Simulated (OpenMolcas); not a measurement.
**Single-point calculation, with input and output: BCl2 (part 1 of 2)**

System: BCl2, multiplicity 2, SMILES Cl[B]Cl.
Method: HF/STO-3G, ROHF (OpenMolcas 26.06).

The geometry comes from this level: PBE0-D4/def2-TZVP.

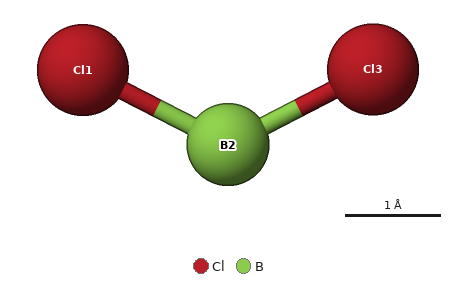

*The input geometry (ball-and-stick view, seen on its broad side; atoms are numbered from 1 in the order of the input).*

### Input
```
&gateway
  baslib
  $CurrDir
  coord
  3
  bohr
  Cl     0.70203326    -2.88296618     0.05669178
  B     -0.87664395    -0.09505322    -0.48547064
  Cl     0.15401268     2.85556515     0.40383447
  basis
  STO-3G
  group
  NoSym

&seward

&scf
  uhf
  spin
  2
  scramble
  0.25
  prorbitals
  1 1

&rasscf
  fileorb
  $Project.UnaOrb
  spin
  2
  nactel
  1 0 0
  inactive
  19
  ras2
  1
  outorbitals
  Canonical
  orblisting
  Nothing
```

Machine: 1 thread of Intel Xeon (Granite Rapids), 64 GiB of memory available, shared host.

Command:
```bash
export MOLCAS_MEM=1860
pymolcas step1.input > step1.log
```

### The program's output
```
--- Start Module: gateway ---

                                              &GATEWAY

                       available to each process: 1.9 GB of memory, 1 thread

 Basis Set     1 Label: CL.STO-3G
 Basis set is read from library:.
 basistype.tbl is not found

 Basis Set     2 Label: B.STO-3G
 Basis set is read from library:.
 basistype.tbl is not found

 Basis Set     3 Label: CL.STO-3G
 Basis set is read from library:.
 basistype.tbl is not found

++    Symmetry information:
      ---------------------

                    Character Table for C1

                             E
                    a        1  x, y, xy, Rz, z, xz, Ry, yz, Rx, I
--

++    Basis set information:
      ----------------------

      Basis set label: CL.STO-3G.........

      Electronic valence basis set:
      ------------------
      Associated Effective Charge  17.000000 au
      Associated Actual Charge     17.000000 au
      Nuclear Model: Point charge

      Shell  nPrim  nBasis  Cartesian Spherical Contaminant
         s       9       3        X
         p       6       2        X

      Basis set label: B.STO-3G.........

      Electronic valence basis set:
      ------------------
      Associated Effective Charge   5.000000 au
      Associated Actual Charge      5.000000 au
      Nuclear Model: Point charge

      Shell  nPrim  nBasis  Cartesian Spherical Contaminant
         s       6       2        X
         p       3       1        X

      Basis set label: CL.STO-3G.........

      Electronic valence basis set:
      ------------------
      Associated Effective Charge  17.000000 au
      Associated Actual Charge     17.000000 au
      Nuclear Model: Point charge

      Shell  nPrim  nBasis  Cartesian Spherical Contaminant
         s       9       3        X
         p       6       2        X
--

++    Molecular structure info:
      -------------------------

                    ************************************************
                    **** Cartesian Coordinates / bohr, angstrom ****
                    ************************************************

     Center  Label                x              y              z                     x              y              z
        1      CL1              0.702033      -2.882966       0.056692              0.371500      -1.525600       0.030000
        2      B2              -0.876644      -0.095053      -0.485471             -0.463900      -0.050300      -0.256900
        3      CL3              0.154013       2.855565       0.403834              0.081500       1.511100       0.213700

                    ***************************************
                    *    InterNuclear Distances / bohr    *
                    ***************************************

               1 CL1           2 B2            3 CL3
    1 CL1      0.000000
    2 B2       3.249403        0.000000
    3 CL3      5.775082        3.249502        0.000000

                    *******************************************
                    *    InterNuclear Distances / angstrom    *
                    *******************************************

               1 CL1           2 B2            3 CL3
    1 CL1      0.000000
    2 B2       1.719510        0.000000
    3 CL3      3.056042        1.719563        0.000000
--

            Nuclear Potential Energy            102.35907838 au

--- Stop Module: gateway /rc=_RC_ALL_IS_WELL_ ---

--- Start Module: seward ---

                                              &SEWARD

                       available to each process: 1.9 GB of memory, 1 thread

               SEWARD will generate:
                  Multipole Moment integrals up to order  2
                  Kinetic Energy integrals
                  Nuclear Attraction integrals (point charge)
                  One-Electron Hamiltonian integrals
                  Velocity integrals
                  Orbital angular momentum around (  0.2506  -0.0248   0.1329 )
                  Velocity quadrupole around (  0.2506  -0.0248   0.1329 )
                  Two-Electron Repulsion integrals

                   Integrals are discarded if absolute value <: 1.00E-14
                   Integral cutoff threshold is set to       <: 1.00E-16

            Nuclear Potential Energy            102.35907838 au

      Basis set specifications :
      Symmetry species         a
      Basis functions           23

--- Stop Module: seward /rc=_RC_ALL_IS_WELL_ ---

--- Start Module: scf ---

                                                &SCF

                       available to each process: 1.9 GB of memory, 1 thread

++    Input section:
      --------------

      Header of the integral files:

      Cartesian coordinates in angstrom:
      -----------------------------------------------------
      No.  Label        X            Y            Z
      -----------------------------------------------------
       1   CL1        0.37150000  -1.52560000   0.03000000
       2   B2        -0.46390000  -0.05030000  -0.25690000
       3   CL3        0.08150000   1.51110000   0.21370000
      -----------------------------------------------------
      Nuclear repulsion energy =  102.35907838
--

++    Orbital specifications:
      -----------------------

      Symmetry species               1
                                     a
      Frozen orbitals                0
      Occupied orbitals alpha       20
      Occupied orbitals beta        19
      Secondary orbitals alpha       3
      Secondary orbitals beta        4
      Deleted orbitals               0
      Total number of orbitals      23
      Number of basis functions     23
--

      Molecular charge                           0.000

++    Optimization specifications:
      ----------------------------

      SCF Algorithm: Conventional USCF
      D(i)-D(i-1) density differences are used
      Number of density matrices in core                 5
      Maximum number of NDDO SCF iterations            400
      Maximum number of HF SCF iterations              400
      Threshold for SCF energy change             1.00E-09
      Threshold for density matrix                1.00E-04
      Threshold for Fock matrix                   1.50E-04
      Threshold for linear dependence             1.00E-09
      Threshold at which DIIS is turned on        1.50E-01
      Maximum depth in the DIIS procedure                5
      Maximum depth in the BFGS Hessian update          30
      Threshold at which QNR/C2DIIS is turned on  7.50E-02
      Threshold for Norm(delta) (QNR/C2DIIS)      1.00E-03
      All orbitals punched on: UHFORB
--

      Input vectors read from INPORB
      Orbital file label: *Guess orbitals
      Start orbitals are scrambled in order to introduce symmetry breaking

++ Convergence information
                               UHF SCF        iterations: Energy and convergence statistics

Iter     Tot. SCF        One-elec.       Two-elec.     Energy      Max Dij or  Max Fij      DNorm      TNorm      AccCon     Time
         Energy          Energy          Energy        Change      Delta Norm                                                in Sec.
   1  -933.454623609 -1495.008424113   459.194722124   0.00E+00    6.69E-01*   1.23E-01*    1.02E+01   1.20E+02   None         0.
   2  -932.553517245 -1493.454264284   458.541668658   9.01E-01*   2.20E-01*   3.96E-01*    5.08E+00   1.19E+02   EDIIS        0.
   3  -933.521644405 -1494.962627831   459.081905046  -9.68E-01*   9.91E-02*   3.10E-02*    9.25E-01   1.20E+02   EDIIS        0.
   4  -933.528159575 -1495.099395405   459.212157450  -6.52E-03*   3.82E-02*   2.30E-02*    2.87E-01   1.20E+02   c2DIIS       0.
   5  -933.530358296 -1495.123833425   459.234396748  -2.20E-03*   3.64E-02*   7.73E-03*    9.51E-02   1.20E+02   QNRc2DIIS    0.
   6  -933.530686139 -1495.134840629   459.245076110  -3.28E-04*   1.41E-01*   6.40E-03*    6.51E-02   1.20E+02   QNRc2DIIS    0.
   7  -933.531267872 -1495.130628251   459.240281999  -5.82E-04*   1.44E-02*   1.43E-03*    2.48E-01   1.20E+02   QNRc2DIIS    0.
   8  -933.531295979 -1495.132716628   459.242342269  -2.81E-05*   1.49E-02*   9.37E-04*    2.59E-02   1.20E+02   QNRc2DIIS    0.
   9  -933.531311641 -1495.132101242   459.241711221  -1.57E-05*   2.24E-03*   2.58E-04*    2.83E-02   1.20E+02   QNRc2DIIS    0.
  10  -933.531312258 -1495.131093186   459.240702548  -6.17E-07*   4.56E-04    6.24E-05     4.50E-03   1.20E+02   QNRc2DIIS    0.
  11  -933.531312291 -1495.131184908   459.240794237  -3.31E-08*   1.38E-04    1.45E-05     9.22E-04   1.20E+02   QNRc2DIIS    0.
  12  -933.531312293 -1495.131261873   459.240871199  -2.29E-09*   1.94E-05    2.68E-06     2.93E-04   1.20E+02   QNRc2DIIS    0.
  13  -933.531312293 -1495.131261518   459.240870845  -6.87E-11    5.64E-06    5.66E-07     4.28E-05   1.20E+02   QNRc2DIIS    0.

       Convergence after  13 Iterations
--

 *****************************************************************************************************************************
 *                                             SCF/KS-DFT Program, Final results                                             *
 *                                                       Final Results                                                       *
 *****************************************************************************************************************************

::    Total SCF energy                               -933.5313122934
      One-electron energy                           -1495.1312615182
      Two-electron energy                             459.2408708445
      Nuclear repulsion energy                        102.3590783802
      Kinetic energy (interpolated)                   917.4336406001
      Virial theorem                                    1.0175464153
      Total spin, S(S+1)                                0.7536812322
      Total spin, S                                     0.5018389253
      Max non-diagonal density matrix element           0.0000025435
      Max non-diagonal Fock matrix element              0.0000004319

      All orbitals with orbital energies smaller than  E(LUMO)+0.5 are printed

++    Molecular orbitals:
      -------------------

      Title: UHF orbitals (alpha)

      Molecular orbitals for symmetry species 1: a

          Orbital            1         2         3         4         5         6         7         8         9        10
          Energy         -103.7442 -103.7442  -10.4248  -10.4248   -7.8690   -7.8690   -7.8635   -7.8635   -7.8633   -7.8632
          Occ. No.          1.0000    1.0000    1.0000    1.0000    1.0000    1.0000    1.0000    1.0000    1.0000    1.0000

          Orbital           11        12        13        14        15        16        17        18        19        20
          Energy           -7.5466   -1.0984   -1.0473   -0.6373   -0.5348   -0.5226   -0.4856   -0.4268   -0.4252   -0.3198
          Occ. No.          1.0000    1.0000    1.0000    1.0000    1.0000    1.0000    1.0000    1.0000    1.0000    1.0000

          Orbital           21        22        23
          Energy            0.1738    0.4309    0.5168
          Occ. No.          0.0000    0.0000    0.0000

--

      All orbitals with orbital energies smaller than  E(LUMO)+0.5 are printed

++    Molecular orbitals:
      -------------------

      Title: UHF orbitals (beta)

      Molecular orbitals for symmetry species 1: a

          Orbital            1         2         3         4         5         6         7         8         9        10
          Energy         -103.7438 -103.7438  -10.4243  -10.4242   -7.8679   -7.8678   -7.8639   -7.8637   -7.8619   -7.8617
          Occ. No.          1.0000    1.0000    1.0000    1.0000    1.0000    1.0000    1.0000    1.0000    1.0000    1.0000

          Orbital           11        12        13        14        15        16        17        18        19        20
          Energy           -7.5127   -1.0868   -1.0409   -0.6013   -0.5148   -0.4805   -0.4635   -0.4319   -0.4203    0.2234
          Occ. No.          1.0000    1.0000    1.0000    1.0000    1.0000    1.0000    1.0000    1.0000    1.0000    0.0000
```

Timing: the OpenMolcas run behind this (3 atoms in its input) needed 1.8 s of wall time on one thread of Intel Xeon 6975P-C (Granite Rapids). The machine was shared with other jobs.
